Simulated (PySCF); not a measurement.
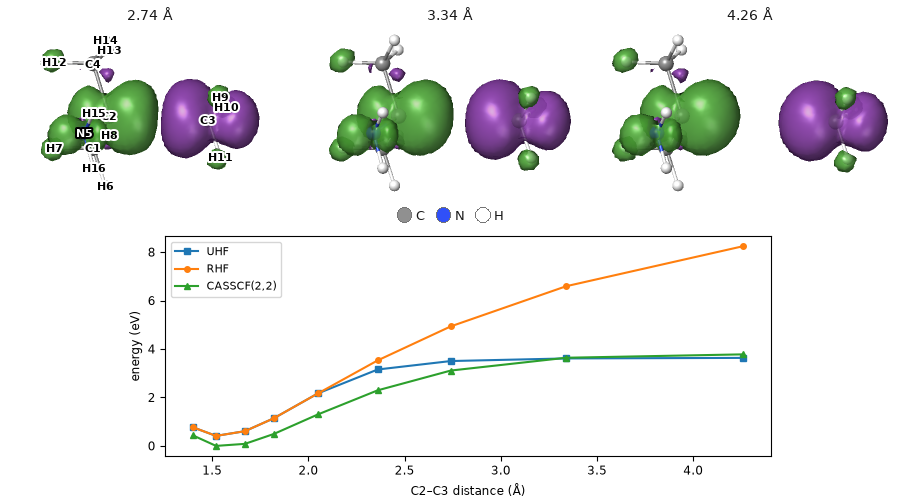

Figure 1: C$_{4}$H$_{11}$N, SMILES `CC(C)(C)N`. Rigid stretch of the C2–C3 bond. Broken-symmetry UHF spin density at ±0.03 e/Å³ (purple: α, green: β). Below: energies along the scan, from the lowest point of the three curves.

Computed with PySCF, 6-31G* basis, geometry: GFN2-xTB. No frequency check shows the geometry to be a minimum.

Coordinates in Å:

```
C1      -1.2525   -0.7935    0.3673
C2       0.0000   -0.0040   -0.0195
C3      -0.0010    1.3560    0.6992
C4       1.2536   -0.7919    0.3674
N5      -0.0001    0.1350   -1.4726
H6      -2.1494   -0.2325    0.1133
H7      -1.2719   -1.7352   -0.1739
H8      -1.2620   -0.9971    1.4347
H9       0.8823    1.9317    0.4255
H10     -0.0006    1.2196    1.7777
H11     -0.8849    1.9306    0.4255
H12      1.2742   -1.7336   -0.1739
H13      1.2633   -0.9955    1.4347
H14      2.1498   -0.2296    0.1133
H15      0.8194    0.6492   -1.7778
H16     -0.8202    0.6481   -1.7778
```

Question: How does the broken-symmetry solution share the spin, and how far is it from a pure singlet?

Answer: At 4.26 Å excess α spin lies mostly on C3 and excess β on C2; the two could be swapped at no cost. ⟨S²⟩ is 0.86 at 2.74 Å, 0.99 at 3.34 Å and 1.01 at 4.26 Å, against 0 for a pure singlet and 1 for an equal mix of singlet and triplet.

Question: Where does the UHF solution part from RHF?

Answer: Between 2.05 Å (⟨S²⟩ = 0, the two coincide) and 2.36 Å (⟨S²⟩ = 0.55); at 4.26 Å ⟨S²⟩ is 1.01 and UHF lies 4.6 eV below RHF.

Question: How much energy does the stretch cost?

Answer: By CASSCF, 3.8 eV from the lowest point of the scan (1.52 Å) to 4.26 Å; RHF gives 7.8 eV from its own lowest point. The fragments aren't relaxed and dynamic correlation is missing, so this isn't a bond dissociation energy.

Cost: the PySCF run behind this (16 atoms in its input) took 3.8 min of wall time on one thread of Intel Xeon Platinum 8259CL (Skylake/Cascade Lake). The host was shared, so the time is rough.
